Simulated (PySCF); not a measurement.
# GaH3 (SMILES [H][Ga]([H])[H]) at CISD/LANL2DZ (core potential)

Aim: the vertical singlet–triplet gap of GaH3 at CISD/LANL2DZ (core potential), from 2 runs. Input form: a Python script.

The calculation is run with PySCF 2.14.0.

9 further runs of the same task are left out: 9 set aside as unsound or not needed.

## 1. The system as given

GaH3 has 4 atoms, charge 0, and is taken as a singlet. As SMILES, `[H][Ga]([H])[H]`. Geometry: a GFN2-xTB relaxation, a rough one for these elements and not checked as a minimum.

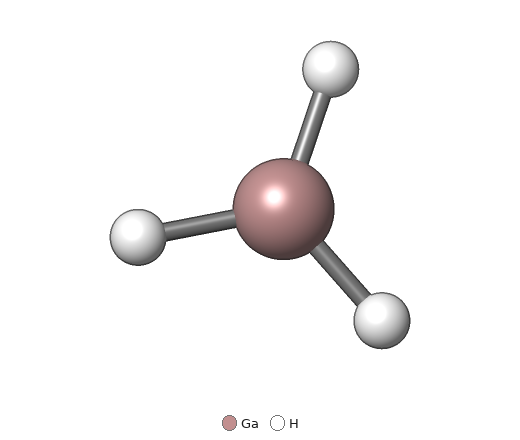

Viewed from a chosen angle; gallium pink, hydrogen white.

## 2. A single-point energy at CISD/LANL2DZ (core potential)

Contents of input.py:

```python
from pyscf import gto, scf, ci

mol = gto.M(
    atom='''
Ga    -0.000160     0.000060     0.001280
H      1.566090    -0.029140     0.013370
H     -0.757820     1.371010    -0.018620
H     -0.808110    -1.341930     0.003970
''',
    ecp={'Ga': 'lanl2dz'},
    verbose=4,
    basis='lanl2dz',
    max_memory=1860,
    spin=0,
    charge=0,
)

myscf = scf.RHF(mol)
myscf.conv_tol = 1e-10
myscf.kernel()
if not myscf.converged:
    myscf = myscf.newton().run(myscf.mo_coeff, myscf.mo_occ)

cisd = ci.CISD(myscf)
cisd.kernel()
e_tot = cisd.e_tot
print('Final energy', e_tot)
```

The run is started by

```bash
$ OMP_NUM_THREADS=1 python input.py
```

Output:

```text
PySCF version 2.14.0

[INPUT] num. atoms = 4
[INPUT] num. electrons = 6
[INPUT] charge = 0
[INPUT] spin (= nelec alpha-beta = 2S) = 0
[INPUT] symmetry False subgroup None
[INPUT] Mole.unit = angstrom
[INPUT] Symbol           X                Y                Z      unit          X                Y                Z       unit  Magmom
[INPUT]  1 Ga    -0.000160000000   0.000060000000   0.001280000000 AA   -0.000302356180   0.000113383567   0.002418849439 Bohr   0.0
[INPUT]  2 H      1.566090000000  -0.029140000000   0.013370000000 AA    2.959481186420  -0.055066619270   0.025265638285 Bohr   0.0
[INPUT]  3 H     -0.757820000000   1.371010000000  -0.018620000000 AA   -1.432072251718   2.590833414040  -0.035186700439 Bohr   0.0
[INPUT]  4 H     -0.808110000000  -1.341930000000   0.003970000000 AA   -1.527106578522  -2.535880178338   0.007502212715 Bohr   0.0

nuclear repulsion = 3.62536804124146
number of shells = 10
number of NR pGTOs = 24
number of NR cGTOs = 14
basis = lanl2dz
ecp = {'Ga': 'lanl2dz'}

******** <class 'pyscf.scf.hf.RHF'> ********
method = RHF
initial guess = minao
damping factor = 0
level_shift factor = 0
DIIS = <class 'pyscf.scf.diis.CDIIS'>
diis_start_cycle = 1
diis_space = 8
diis_damp = 0
SCF conv_tol = 1e-10
SCF conv_tol_grad = None
SCF max_cycles = 50
direct_scf = True
direct_scf_tol = 1e-13
Set gradient conv threshold to 1e-05
Initial guess from minao.
init E= 6.8331762980947
  HOMO = -0.239834138819774  LUMO = 0.0747734350869195  gap/eV = 8.56091
cycle= 1 E= -3.64244027366327  delta_E= -10.5  |g|= 0.328  |ddm|= 2.21
  HOMO = -0.444359312387212  LUMO = 0.00719783181003208  gap/eV = 12.28750
cycle= 2 E= -3.66964921928192  delta_E= -0.0272  |g|= 0.0308  |ddm|= 0.348
  HOMO = -0.431571520544483  LUMO = 0.0272102807794145  gap/eV = 12.48409
cycle= 3 E= -3.67028981311592  delta_E= -0.000641  |g|= 0.0052  |ddm|= 0.0602
  HOMO = -0.43017636893257  LUMO = 0.0288044534274008  gap/eV = 12.48950
cycle= 4 E= -3.67031281557871  delta_E= -2.3e-05  |g|= 0.000483  |ddm|= 0.0146
  HOMO = -0.43038679443416  LUMO = 0.02862022201171  gap/eV = 12.49022
cycle= 5 E= -3.67031302814612  delta_E= -2.13e-07  |g|= 2.93e-05  |ddm|= 0.00155
  HOMO = -0.430400390605811  LUMO = 0.0286139482075081  gap/eV = 12.49042
cycle= 6 E= -3.67031302904297  delta_E= -8.97e-10  |g|= 4.24e-06  |ddm|= 9.4e-05
  HOMO = -0.430400704567668  LUMO = 0.0286139868241327  gap/eV = 12.49043
cycle= 7 E= -3.67031302906024  delta_E= -1.73e-11  |g|= 8.33e-08  |ddm|= 1.78e-05
  HOMO = -0.430400658804315  LUMO = 0.0286139911427744  gap/eV = 12.49042
Extra cycle  E= -3.67031302906024  delta_E= -8.88e-16  |g|= 1.39e-08  |ddm|= 1.53e-07
converged SCF energy = -3.67031302906024

******** <class 'pyscf.ci.cisd.RCISD'> ********
CISD nocc = 3, nmo = 14
max_cycle = 50
direct = 0
conv_tol = 1e-09
max_cycle = 50
max_space = 12
lindep = 0
nroots = 1
Init t2, MP2 energy = -0.0401782907849463
RCISD converged
E(RCISD) = -3.725723972913763  E_corr = -0.05541094385352414
Final energy -3.725723972913763
```

It took 0.81 s on 1 thread of Arm Neoverse V1, shared host; peak memory 0.12 GiB.

## 3. The triplet, same level

Contents of run.py:

```python
from pyscf import gto, ci

mol = gto.Mole()
mol.atom = 'Ga -0.000160 0.000060 0.001280; H 1.566090 -0.029140 0.013370; H -0.757820 1.371010 -0.018620; H -0.808110 -1.341930 0.003970'
mol.max_memory = 1860
mol.ecp = {'Ga': 'lanl2dz'}
mol.basis = 'lanl2dz'
mol.verbose = 3
mol.spin = 2
mol.build()

myscf = mol.UHF()
myscf.conv_tol = 1e-10
myscf.kernel()
if not myscf.converged:
    myscf = myscf.newton().run(myscf.mo_coeff, myscf.mo_occ)

cisd = ci.CISD(myscf)
cisd.kernel()
energy = cisd.e_tot
print('E = %.10f Eh' % energy)
```

The run is started by

```bash
$ OMP_NUM_THREADS=1 python run.py
```

Output:

```text
WARN: HOMO 0.0747734350869195 >= LUMO -0.239834138819774

converged SCF energy = -3.48340834454135  <S^2> = 2.0051095  2S+1 = 3.0034044
E(UCISD) = -3.539813289972196  E_corr = -0.05640494543084278
E = -3.5398132900 Eh
```

Wall time 0.91 s (1 thread of Arm Neoverse V1, shared host); peak memory 0.12 GiB.

## 4. Outcome

Level: CISD/LANL2DZ (core potential).

```
                                                           quantity        value
                                              singlet: total energy  -3.72572 Eh
                      singlet: dipole moment (Hartree–Fock density)       0.01 D
                       singlet: HOMO energy (Hartree–Fock orbitals)    -11.71 eV
                       singlet: LUMO energy (Hartree–Fock orbitals)      0.78 eV
                     singlet: HOMO–LUMO gap (Hartree–Fock orbitals)     12.49 eV
                                        singlet: correlation energy    -55.4 mEh
                                              triplet: total energy  -3.53981 Eh
                      triplet: dipole moment (Hartree–Fock density)       2.60 D
triplet: HOMO energy (Hartree–Fock orbitals) (highest over α and β)     -6.03 eV
 triplet: LUMO energy (Hartree–Fock orbitals) (lowest over α and β)     -3.51 eV
                                        triplet: correlation energy    -56.4 mEh
                         triplet: ⟨S²⟩ of the reference determinant        2.005
                   vertical energy of the triplet above the singlet     5.059 eV
```

**Reading.** At this shape the triplet lies 5.06 eV (117 kcal/mol) above the singlet. Mulliken charges (singlet) of the mean-field density run from -0.19 on H2 to +0.58 on Ga1.
